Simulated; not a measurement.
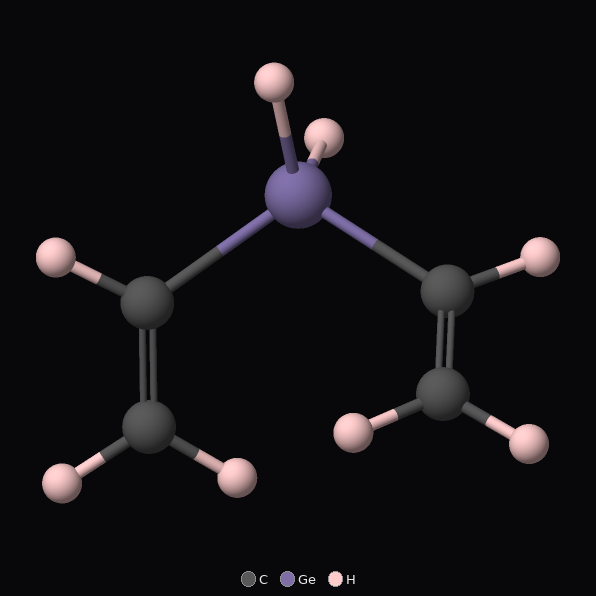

The picture comes from a calculation with the program.

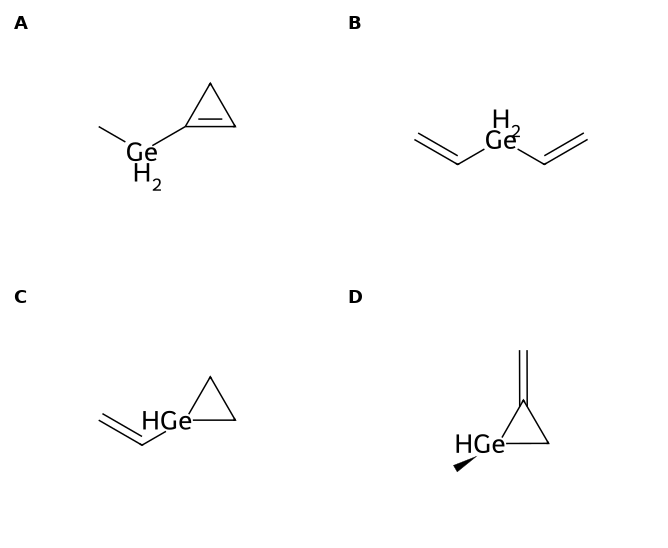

Question: The first picture shows one of the molecules drawn in the second. Which?

Answer: B, `C=[CH][GeH2][CH]=C`.

Time and hardware: 4 timed runs behind this (inputs of 13 atoms) needed 19 to 47 s of wall time each, on 2 to 4 threads of AMD EPYC 7R13 or Intel Xeon Platinum 8375C. The hosts were shared with other jobs. The program was a development build.
